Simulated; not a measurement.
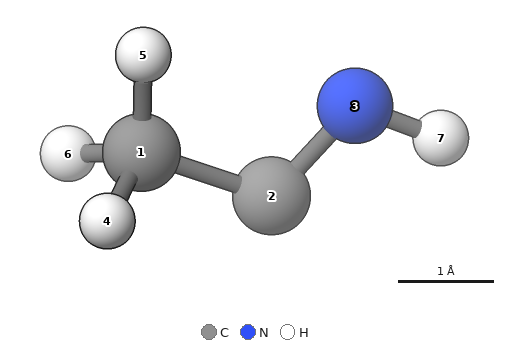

**Figure 1.** The input geometry (ball-and-stick view, seen at a tilt; atoms are numbered from 1 in the order of the input). Bond lengths as drawn: C–C 1.55 Å, C–H 1.11 to 1.12 Å, C–N 1.31 Å and H–N 1.04 Å.

**Nudged elastic band of C2H4N (charge −1)**

C2H4N, charge −1, computed with UKS B3LYP-D4/def2-SVP.

It belongs to a series of runs on one base structure; here: band between the two ends. Figures and captions count atoms from 1; the log counts them from 0 in places.

### The input
```yaml
crystal:
  periodic: [false, false, false]
  atoms:
    - { symbol: C, position_ang: [-0.67473, 0.355973, -0.329476] }
    - { symbol: C, position_ang: [0.111374, -0.652764, 0.547552] }
    - { symbol: "N", position_ang: [1.391346, -0.41918, 0.418013] }
    - { symbol: H, position_ang: [-1.381362, 0.940456, 0.297689] }
    - { symbol: H, position_ang: [-0.019684, 1.073339, -0.892095] }
    - { symbol: H, position_ang: [-1.313065, -0.18624, -1.059415] }
    - { symbol: H, position_ang: [1.88612, -1.111574, 1.017722] }
total_charge: -1
magnetization:
  spin_polarized: true
basis:
  gaussian: { orbitals: def2-SVP }
hamiltonian:
  xc: b3lyp
  dispersion: d4
neb:
  order_check: false
  images: 5
  f_tol: 0.05
  max_iterations: 60
  final_atoms:
    - { symbol: C, position_ang: [-0.56367997, 0.84344209, -0.35602045] }
    - { symbol: C, position_ang: [0.06680598, -0.30678783, 0.10828845] }
    - { symbol: "N", position_ang: [1.35718473, -0.51609082, 0.37190281] }
    - { symbol: H, position_ang: [-1.64647276, 0.85640221, -0.524374] }
    - { symbol: H, position_ang: [0.00596636, 1.75922593, -0.56245629] }
    - { symbol: H, position_ang: [-0.66512818, -1.14816757, 0.26602836] }
    - { symbol: H, position_ang: [1.44532284, -1.488014, 0.69662111] }
  initial_path:
    images:
      - { positions_ang: [[-0.67473, 0.355973, -0.329476], [0.111374, -0.652764, 0.547552], [1.391346, -0.41918, 0.418013], [-1.381362, 0.940456, 0.297689], [-0.019684, 1.073339, -0.892095], [-1.313065, -0.18624, -1.059415], [1.88612, -1.111574, 1.017722]] }
      - { positions_ang: [[-0.66328525, 0.42839485, -0.37217857], [0.07222357, -0.64798059, 0.46456438], [1.36091539, -0.41398303, 0.41400406], [-1.39387161, 0.96964572, 0.25562223], [0.01036361, 1.17157973, -0.84406616], [-1.22656912, -0.36656988, -0.89957974], [1.8402224, -1.1410768, 0.98162379]] }
      - { positions_ang: [[-0.6518405, 0.50081671, -0.41488114], [0.03307314, -0.64319717, 0.38157677], [1.33048479, -0.40878606, 0.40999512], [-1.40638122, 0.99883543, 0.21355546], [0.04041123, 1.26982047, -0.79603732], [-1.14007324, -0.54689977, -0.73974448], [1.7943248, -1.1705796, 0.94552558]] }
      - { positions_ang: [[-0.64039575, 0.57323856, -0.4575837], [-0.00607728, -0.63841376, 0.29858915], [1.30005418, -0.40358909, 0.40598619], [-1.41889083, 1.02802515, 0.1714887], [0.07045884, 1.3680612, -0.74800847], [-1.05357736, -0.72722965, -0.57990923], [1.7484272, -1.2000824, 0.90942737]] }
      - { positions_ang: [[-0.61482382, 0.6633064, -0.42372929], [0.01821714, -0.52787178, 0.23515559], [1.3190977, -0.44108967, 0.39462506], [-1.49475147, 0.9708175, -0.06046553], [0.04896135, 1.49844944, -0.68615775], [-0.9240943, -0.86754229, -0.29793003], [1.64739241, -1.2960596, 0.83849195]] }
      - { positions_ang: [[-0.5892519, 0.75337425, -0.38987487], [0.04251156, -0.41732981, 0.17172202], [1.33814121, -0.47859025, 0.38326394], [-1.57061211, 0.91360985, -0.29241976], [0.02746385, 1.62883769, -0.62430702], [-0.79461124, -1.00785493, -0.01595083], [1.54635763, -1.3920368, 0.76755653]] }
      - { positions_ang: [[-0.56367997, 0.84344209, -0.35602045], [0.06680598, -0.30678783, 0.10828845], [1.35718473, -0.51609082, 0.37190281], [-1.64647276, 0.85640221, -0.524374], [0.00596636, 1.75922593, -0.56245629], [-0.66512818, -1.14816757, 0.26602836], [1.44532284, -1.488014, 0.69662111]] }
```

Command:
```bash
dft run input.yaml --threads 1 --pin off --max-ram 2048MiB --backend cpu --events-out ev --progress --plain --runs-dir out
```

### Output
```
Engine: dft, aarch64-unknown-linux-gnu
Functional definition: B3LYP
  parameter a0 = 0.2
  parameter ax = 0.72
  parameter ac = 0.81
  exchange = (1 - a0 - ax)*slater_x + ax*b88_x + a0*exact_x
  correlation = (1 - ac)*vwn_rpa_c + ac*lyp_c
712 factors; integrals over basis functions are off by at most 2.1e-4 eV
mean field evaluation 1: about -3622.2916 eV, gradient 1.8e1 eV
mean field evaluation 2: about -3621.1990 eV, gradient 2.4e1 eV
mean field evaluation 4: about -3624.0348 eV, gradient 1.7e0 eV
mean field evaluation 8: about -3624.0709 eV, gradient 5.0e-2 eV
mean field -3624.07092682 eV, -133.1821500771 hartree, gradient 1.5e-5 eV, S^2 0.000000; 0 other end points of the search recorded, 0 dependent functions left out
the calculation of the forces begins
reference -3624.07113927 eV, -133.1821578846 hartree; 12, 12 occupied and 50, 50 virtual orbitals, 712 factors
712 factors; integrals over basis functions are off by at most 1.3e-3 eV
mean field evaluation 16: about -3622.2868 eV, gradient 2.4e1 eV
mean field -3625.02698026 eV, -133.2172843932 hartree, gradient 5.1e-5 eV, S^2 0.000000; 0 other end points of the search recorded, 0 dependent functions left out
[... from here on the field's lines of each further geometry are left out, up to the last ...]
NEB iter   1: max|band force component| = 4.956e0 eV/Å  barrier→ = 2.2747 eV  barrier← = 3.2366 eV  Δτ_max = 0.1992 Å  (200 SCF iters)
NEB iter   2: max|band force component| = 2.893e0 eV/Å  barrier→ = 1.9407 eV  barrier← = 2.9025 eV  Δτ_max = 0.1943 Å  (168 SCF iters)
NEB iter   3: max|band force component| = 9.328e-1 eV/Å  barrier→ = 1.7889 eV  barrier← = 2.7507 eV  Δτ_max = 0.1302 Å  (170 SCF iters)
NEB iter   4: max|band force component| = 5.415e-1 eV/Å  barrier→ = 1.7266 eV  barrier← = 2.6885 eV  Δτ_max = 0.0468 Å  (163 SCF iters)
NEB iter   5: max|band force component| = 2.512e-1 eV/Å  barrier→ = 1.7150 eV  barrier← = 2.6769 eV  CI = image 3  Δτ_max = 0.0198 Å  (164 SCF iters)
NEB iter   6: max|band force component| = 1.146e-1 eV/Å  barrier→ = 1.7124 eV  barrier← = 2.6742 eV  CI = image 3  Δτ_max = 0.0100 Å  (165 SCF iters)
the calculation of the forces begins
reference -3624.75127290 eV, -133.2071523343 hartree; 12, 12 occupied and 50, 50 virtual orbitals, 712 factors
712 factors; integrals over basis functions are off by at most 8.5e-4 eV
mean field evaluation 384: about -3618.2184 eV, gradient 2.9e1 eV
mean field -3622.35893693 eV, -133.1192356090 hartree, gradient 1.6e-5 eV, S^2 0.000000; 1 other end points of the search recorded, 0 dependent functions left out
the calculation of the forces begins
reference -3622.35915007 eV, -133.1192434418 hartree; 12, 12 occupied and 50, 50 virtual orbitals, 712 factors
NEB iter   7: max|band force component| = 3.992e-2 eV/Å  barrier→ = 1.7120 eV  barrier← = 2.6739 eV  CI = image 3  Δτ_max = 0.0000 Å  (304 SCF iters)
```

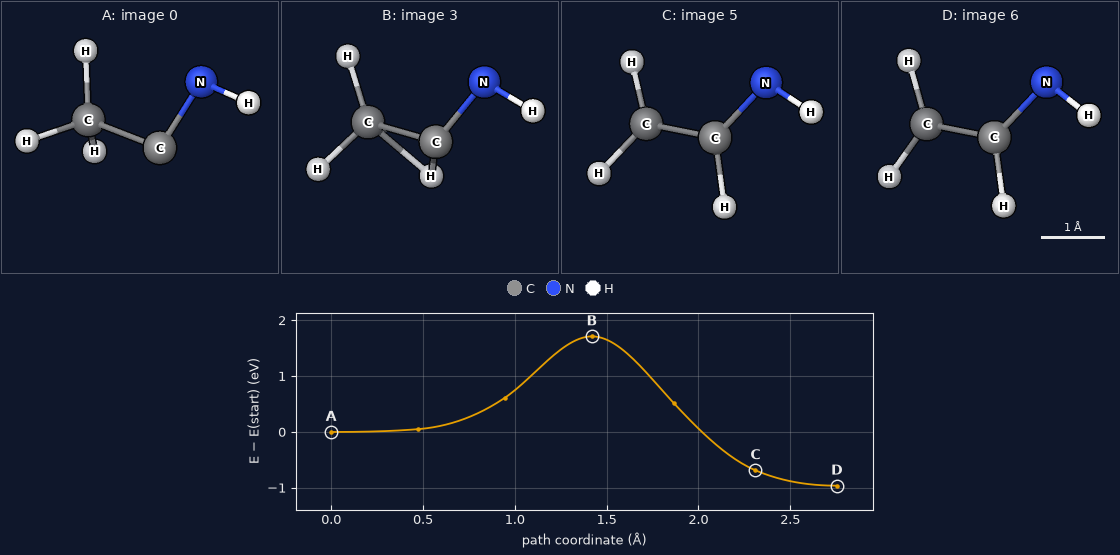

**Figure 2.** Images of the last band (counted from 0; ball-and-stick, seen at a tilt) above the energy along the path; the line is a cubic interpolation that uses the forces. The highest image is number 3, 1.712 eV above the start and 2.674 eV above the end (the climbing image); the end lies 0.962 eV below the start. The path is 2.76 Å long. The band converged in 7 iterations.

```
Total energy: -3622.52896574 eV, -133.1254840528 hartree
Atom 0 at    -0.593730     0.643255    -0.324488 Å, force    -0.000966     0.022904     0.001343 eV/Å
Atom 1 at     0.081209    -0.400793     0.425134 Å, force    -0.023555    -0.011307     0.011609 eV/Å
Atom 2 at     1.390979    -0.526279     0.368940 Å, force     0.034054     0.016851     0.004023 eV/Å
Atom 3 at    -1.607213     0.908547     0.014045 Å, force     0.002080     0.004804     0.000349 eV/Å
Atom 4 at    -0.043085     1.469639    -0.860663 Å, force    -0.002138    -0.010134    -0.003842 eV/Å
Atom 5 at    -0.862109    -0.687923    -0.479379 Å, force    -0.006504    -0.013794    -0.008809 eV/Å
Atom 6 at     1.633947    -1.406437     0.856401 Å, force    -0.002971    -0.009324    -0.004673 eV/Å
Dipole moment:    -0.157144     0.023181    -0.029568 e Å
this run last wrote the band of iteration 7 to [file]
```

### The last band as extended XYZ (Å, eV, eV/Å)
```
7
Properties=species:S:1:pos:R:3:forces:R:3 image=0 energy=-3624.24075
C    -0.6747    0.3560   -0.3295    0.0041  -0.0005   0.0007
C     0.1114   -0.6528    0.5476    0.0007  -0.0023   0.0019
N     1.3913   -0.4192    0.4180    0.0018  -0.0021   0.0018
H    -1.3814    0.9405    0.2977   -0.0023   0.0001  -0.0027
H    -0.0197    1.0733   -0.8921   -0.0014   0.0004  -0.0004
H    -1.3131   -0.1862   -1.0594   -0.0026   0.0025   0.0002
H     1.8861   -1.1116    1.0177   -0.0003   0.0019  -0.0015
7
Properties=species:S:1:pos:R:3:forces:R:3 image=1 energy=-3624.18994
C    -0.6647    0.4223   -0.2805   -0.0227  -0.0638  -0.0054
C     0.1342   -0.4644    0.7087    0.0145  -0.0447   0.0503
N     1.3766   -0.5392    0.3093   -0.0246  -0.0089  -0.0031
H    -1.5303    0.9364    0.1841    0.0466   0.0273   0.0638
H    -0.0636    1.1675   -0.8699    0.0262  -0.1142   0.0162
H    -1.0971   -0.3065   -0.9961   -0.1244   0.1224  -0.1754
H     1.8448   -1.2161    0.9442    0.0846   0.0819   0.0536
7
Properties=species:S:1:pos:R:3:forces:R:3 image=2 energy=-3623.62444
C    -0.6304    0.5203   -0.2938   -0.1721  -0.5933   0.1230
C     0.1310   -0.4029    0.6452    0.2348  -0.0172   1.1472
N     1.3898   -0.5337    0.3247   -0.0220  -0.0944  -0.1956
H    -1.5920    0.9170    0.0817    0.1208   0.1160   0.3015
H    -0.0871    1.3263   -0.8934   -0.1508  -0.7475  -0.1799
H    -0.9202   -0.4759   -0.7421   -0.3174   1.1143  -1.3510
H     1.7089   -1.3511    0.8778    0.3067   0.2220   0.1548
7
Properties=species:S:1:pos:R:3:forces:R:3 image=3 energy=-3622.52875
C    -0.5937    0.6433   -0.3245   -0.0010   0.0229   0.0013
C     0.0812   -0.4008    0.4251   -0.0236  -0.0113   0.0116
N     1.3910   -0.5263    0.3689    0.0341   0.0169   0.0040
H    -1.6072    0.9085    0.0140    0.0021   0.0048   0.0003
H    -0.0431    1.4696   -0.8607   -0.0021  -0.0101  -0.0038
H    -0.8621   -0.6879   -0.4794   -0.0065  -0.0138  -0.0088
H     1.6339   -1.4064    0.8564   -0.0030  -0.0093  -0.0047
7
Properties=species:S:1:pos:R:3:forces:R:3 image=4 energy=-3623.72255
C    -0.5645    0.7704   -0.3323    0.2030   1.0468   0.0182
C     0.0599   -0.3525    0.2264   -0.1731   0.3946  -1.6830
N     1.3630   -0.5286    0.4146   -0.1606  -0.0082   0.2432
H    -1.6242    0.9042   -0.0794   -0.1548  -0.0356  -0.6173
H    -0.0075    1.5732   -0.8162    0.2220   0.9147   0.4378
H    -0.8101   -0.9304   -0.2579    0.4097  -2.0122   1.8780
H     1.5834   -1.4362    0.8447   -0.3461  -0.3001  -0.2770
7
Properties=species:S:1:pos:R:3:forces:R:3 image=5 energy=-3624.92689
C    -0.5572    0.8199   -0.3894    0.0313   0.1740  -0.1537
C     0.0669   -0.3213    0.1050    0.0074   0.1062  -0.4438
N     1.3407   -0.5110    0.4382   -0.0477   0.0532   0.0145
H    -1.6411    0.9026   -0.2365   -0.0534   0.0300  -0.4754
H     0.0146    1.6940   -0.7099    0.0568   0.4290   0.3690
H    -0.7216   -1.1175    0.0082    0.2839  -0.6466   0.9775
H     1.4976   -1.4666    0.7844   -0.2783  -0.1459  -0.2881
7
Properties=species:S:1:pos:R:3:forces:R:3 image=6 energy=-3625.20262
C    -0.5637    0.8434   -0.3560    0.0003  -0.0033   0.0010
C     0.0668   -0.3068    0.1083    0.0007   0.0032  -0.0008
N     1.3572   -0.5161    0.3719    0.0024  -0.0007   0.0007
H    -1.6465    0.8564   -0.5244   -0.0045  -0.0001  -0.0013
H     0.0060    1.7592   -0.5625    0.0017   0.0017   0.0002
H    -0.6651   -1.1482    0.2660   -0.0001   0.0007   0.0005
H     1.4453   -1.4880    0.6966   -0.0005  -0.0014  -0.0002
```

### Summary

```json
{"quantity": "outcome", "value": "converged"}
{"quantity": "highest image above the start", "value": "1.712 eV"}
{"quantity": "highest image above the end", "value": "2.674 eV"}
{"quantity": "hardware", "value": "1 thread of Arm Neoverse V1, 24 GiB of memory available, shared host"}
{"quantity": "wall time", "value": "92 s"}
{"quantity": "peak memory", "value": "0.14 GiB"}
```

Whether the highest image is a saddle point, and of what order, was not checked.
